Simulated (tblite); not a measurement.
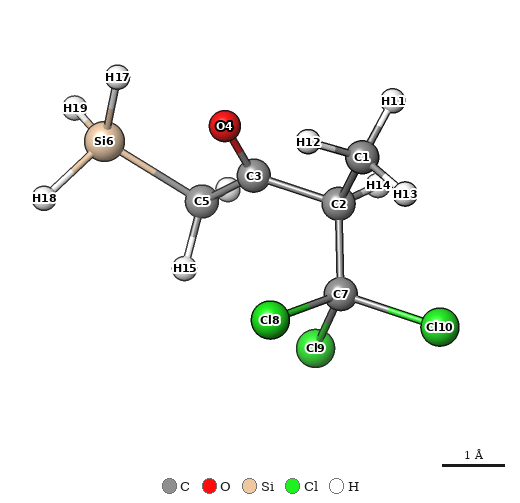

This is the input geometry for a relaxation of C5H9Cl3OSi. A ball-and-stick model, seen at a tilt.

All numbers below come from GFN2-xTB geometry optimisation, gas phase (tblite 0.8.0).

```xyz
19

C    -1.8703   -0.9526    0.8511
C    -1.1908   -0.2542   -0.3258
C     0.2560   -0.3174    0.0150
O     0.5429   -0.8629    1.0739
C     1.3558    0.2121   -0.7764
Si    2.9015   -0.2310    0.2077
C    -1.6291    1.1591   -0.4893
Cl   -1.2254    2.0401    1.0134
Cl   -0.8759    1.9641   -1.8694
Cl   -3.4025    1.2558   -0.7065
H    -1.9732   -2.0100    0.5757
H    -1.2609   -0.8727    1.7543
H    -2.8854   -0.5157    1.0545
H    -1.3607   -0.8171   -1.2483
H     1.3498    1.3396   -0.8863
H     1.4169   -0.2045   -1.7819
H     2.5470   -1.1828    1.2743
H     3.3348    1.0041    0.8935
H     3.9596   -0.7448   -0.6371
```

### Predict the outcome.

The largest move after the best rigid fit is that of O4, 2.61 Å. Largest moves by element: O 2.61 Å, H 1.48 Å, C 1.08 Å, Cl 1.06 Å, Si 0.73 Å. Some distances before and after: O4–Si6 2.591 → 3.273 Å, C2–C3 1.488 → 1.541 Å, C5–H15 1.133 → 1.089 Å, C5–Si6 1.885 → 1.924 Å. Among the angles between lasting bonds that change: C2–C3–C5 126.5° → 115.5°, C3–C5–H15 114.3° → 108.2°, C5–Si6–H19 112.2° → 106.4°. Among other motions, groups turn about C2–C3 by about 85°, C3–C5 by about 70°, C5–Si6 by about 55°. Over 199 geometry steps the energy falls by 1.000 eV.

Final geometry:

```xyz
19

C    -1.2363   -0.8804    0.8291
C    -1.0119    0.1174   -0.3088
C     0.3887    0.7402   -0.1536
O     0.5847    1.6918    0.5590
C     1.4797    0.0471   -0.8797
Si    2.6053   -0.8767    0.3777
C    -2.0868    1.1984   -0.3290
Cl   -2.2649    2.0308    1.2165
Cl   -1.6957    2.4002   -1.5882
Cl   -3.6621    0.4724   -0.7534
H    -0.5345   -1.7044    0.7371
H    -1.0862   -0.3959    1.7904
H    -2.2486   -1.2749    0.7867
H    -1.0760   -0.4031   -1.2690
H     2.1089    0.8021   -1.3487
H     1.1090   -0.6275   -1.6463
H     1.9040   -2.0825    0.8278
H     2.8967    0.0096    1.4958
H     3.8161   -1.2555   -0.3509
```

After the run, drawn alike:

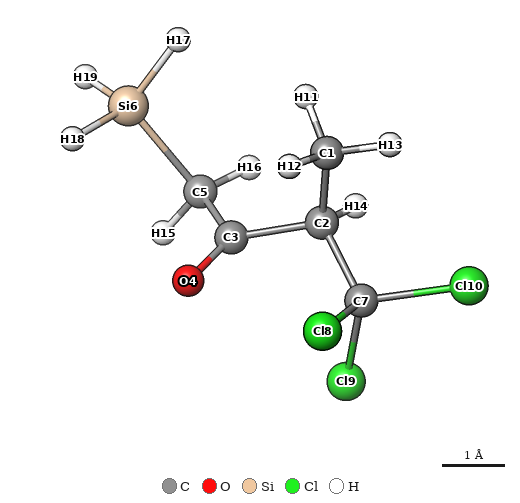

The GFN2-xTB geometry optimisation behind this (19 atoms in its input) took 11 s (wall time) on one thread of Intel Xeon at 2.5 GHz, with a peak memory of 0.18 GiB. The host was shared, so the time is rough.
